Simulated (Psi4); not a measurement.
# C3H2O (2-cyclopropen-1-one): wB97X/def2-SVPD

Aim: the vertical singlet–triplet gap of C3H2O (2-cyclopropen-1-one) at wB97X/def2-SVPD, from 2 runs. 

Program for the calculation: Psi4 1.11.

1 further run of the same task is left out (set aside as unsound or not needed).

## 1. The system as given

C3H2O: 6 atoms, total charge 0, spin state singlet. SMILES: `O=c1cc1`. Geometry: relaxed at PBE0-D4/def2-TZVP.

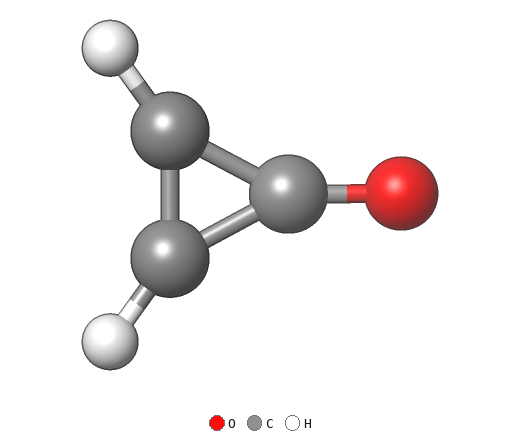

Viewed from a chosen angle; oxygen red, carbon grey, hydrogen white.

## 2. Energy and forces at wB97X/def2-SVPD

Contents of c3h2o.dat:

```
memory 2.2 GB

molecule {
  0 1
  O     -0.019410    -1.860760     0.851810
  C     -0.008060    -0.772930     0.353820
  C      0.589100     0.229390    -0.462270
  C     -0.581400     0.509900     0.123850
  H      1.361720     0.623210    -1.110520
  H     -1.341940     1.271190     0.243330
  symmetry c1
}

set basis def2-SVPD
set puream true
set e_convergence 1e-09
set d_convergence 1e-08
set scf_type pk
set dft_radial_points 99
set dft_spherical_points 590

e, wfn = gradient("wb97x", return_wfn=True)
```

The run is started by

```bash
$ psi4 -i c3h2o.dat -o c3h2o.out -n 1
```

c3h2o.out:

```text
[...]
  Running in c1 symmetry.
[...]
  Nuclear repulsion =   96.039462952023001
[...]
  Multiplicity = 1
[...]
  Nalpha       = 14
  Nbeta        = 14
[...]
    Number of basis functions: 99
[...]
   @RKS iter   1:  -190.33462954937610   -3.66843e-01   5.60351e-03 ADIIS/DIIS
[...]
   @RKS iter  11:  -190.46357760522127   -4.54747e-12   3.46774e-09 DIIS
[...]
    Orbital Energies [Eh]
    ---------------------
    Doubly Occupied:
       1A    -19.192443     2A    -10.389319     3A    -10.338999
       4A    -10.338144     5A     -1.163025     6A     -1.054048
       7A     -0.726512     8A     -0.707765     9A     -0.585476
      10A     -0.557034    11A     -0.546925    12A     -0.504536
      13A     -0.410435    14A     -0.348584
[...]
  @RKS Final Energy:  -190.46357760522127
   => Energetics <=
    Nuclear Repulsion Energy =             96.0394629520230012
    One-Electron Energy =                -447.3424716332041839
    Two-Electron Energy =                 178.7431478666650548
    DFT Exchange-Correlation Energy =     -17.9037167907051682
    Empirical Dispersion Energy =           0.0000000000000000
    VV10 Nonlocal Energy =                  0.0000000000000000
    Total Energy =                       -190.4635776052212748
[...]
 Multipole Moments:
 ------------------------------------------------------------------------------------
     Multipole            Electronic (a.u.)      Nuclear  (a.u.)        Total (a.u.)
 ------------------------------------------------------------------------------------
 L = 1.  Multiply by 2.5417464519 to convert [e a0] to [Debye]
 Dipole X            :         -0.0119591            0.0287115            0.0167524
 Dipole Y            :         -1.1456787            2.7504424            1.6047637
 Dipole Z            :          0.5244459           -1.2590672           -0.7346213
 Magnitude           :                                                    1.7649974
[...]
  -Total Gradient:
     Atom            X                  Y                   Z
    ------   -----------------  -----------------  -----------------
       1        0.000084872520     0.008225279999    -0.003764075107
       2       -0.000045978123    -0.004630977948     0.002117377793
       3       -0.002063896744     0.001124597794     0.000750961507
       4        0.002072799370     0.000127939690    -0.001321654541
       5       -0.003858698999    -0.001526199772     0.003038052828
       6        0.003810467380    -0.003362738606    -0.000801385163
[...]
```

Wall time 24 s (1 thread of Intel Xeon Platinum 8488C (Sapphire Rapids), shared host); peak memory 0.95 GiB.

## 3. The triplet: the energy at U-wB97X/def2-SVPD

Contents of job.in:

```
memory 2200 mb

molecule mol {
  0 3
  O     -0.019410    -1.860760     0.851810
  C     -0.008060    -0.772930     0.353820
  C      0.589100     0.229390    -0.462270
  C     -0.581400     0.509900     0.123850
  H      1.361720     0.623210    -1.110520
  H     -1.341940     1.271190     0.243330
  units angstrom
  symmetry c1
  no_reorient
  no_com
}

set basis def2-SVPD
set reference uks
set puream true
set e_convergence 1e-09
set d_convergence 1e-08
set scf_type pk
set dft_radial_points 99
set dft_spherical_points 590
set maxiter 100

e, wfn = energy("wb97x", return_wfn=True)
print_variables()
```

The run is started by

```bash
$ psi4 -n 1 job.in job.out
```

job.out:

```text
[...]
  Running in c1 symmetry.
[...]
  Nuclear repulsion =   96.039462952023001
[...]
  Multiplicity = 3
[...]
  Nalpha       = 15
  Nbeta        = 13
[...]
    Number of basis functions: 99
[...]
   @UKS iter   1:  -190.21560199272020   -2.47816e-01   4.64687e-03 DIIS/ADIIS
[...]
   @UKS iter  14:  -190.31981334797678   -3.24007e-12   7.68753e-09 DIIS
[...]
   @S^2 Observed:                2.022150982E+00
[...]
    Orbital Energies [Eh]
    ---------------------
    Alpha Occupied:
       1A    -19.316226     2A    -10.428266     3A    -10.305378
       4A    -10.304653     5A     -1.261528     6A     -1.066167
       7A     -0.730489     8A     -0.700817     9A     -0.660654
      10A     -0.615756    11A     -0.606579    12A     -0.508062
      13A     -0.462903    14A     -0.429349    15A     -0.212232
    Alpha Virtual:
      16A      0.086779    17A      0.099428    18A      0.116387
      19A      0.120653    20A      0.169824    21A      0.173942
      22A      0.174823    23A      0.204707    24A      0.244972
      25A      0.248773    26A      0.271592    27A      0.285503
[...]
  @UKS Final Energy:  -190.31981334797678
   => Energetics <=
    Nuclear Repulsion Energy =             96.0394629520230012
    One-Electron Energy =                -446.5711633054709182
    Two-Electron Energy =                 178.0874785431449254
    DFT Exchange-Correlation Energy =     -17.8755915376737491
    Empirical Dispersion Energy =           0.0000000000000000
    VV10 Nonlocal Energy =                  0.0000000000000000
    Total Energy =                       -190.3198133479767762
[...]
 Multipole Moments:
 ------------------------------------------------------------------------------------
     Multipole            Electronic (a.u.)      Nuclear  (a.u.)        Total (a.u.)
 ------------------------------------------------------------------------------------
 L = 1.  Multiply by 2.5417464519 to convert [e a0] to [Debye]
 Dipole X            :          0.2649375           -0.2601397            0.0047978
 Dipole Y            :         25.3902488          -24.9321394            0.4581094
 Dipole Z            :        -11.6230720           11.4133600           -0.2097120
 Magnitude           :                                                    0.5038515
[...]
```

Run time: 28 s. Hardware: 1 thread of Intel Xeon Platinum 8488C (Sapphire Rapids), shared host; peak memory 0.95 GiB.

## 4. Summary of results

At wB97X/def2-SVPD:

| quantity | value |
| --- | --- |
| singlet: total energy | -190.46358 Eh |
| singlet: dipole moment | 4.49 D |
| singlet: HOMO energy | -9.49 eV |
| singlet: LUMO energy | 1.08 eV |
| singlet: HOMO–LUMO gap | 10.56 eV |
| singlet: largest force on an atom | 0.465 eV/Å |
| triplet: total energy | -190.31981 Eh |
| triplet: dipole moment | 1.28 D |
| triplet: HOMO energy (highest over α and β) | -5.78 eV |
| triplet: LUMO energy (lowest over α and β) | -2.90 eV |
| triplet: ⟨S²⟩ | 2.022 |
| vertical energy of the triplet above the singlet | 3.912 eV |

What this shows: At this shape the triplet lies 3.91 eV (90 kcal/mol) above the singlet. The largest force (singlet) is 0.47 eV/Å: the shape isn't a stationary point for this species at this level.
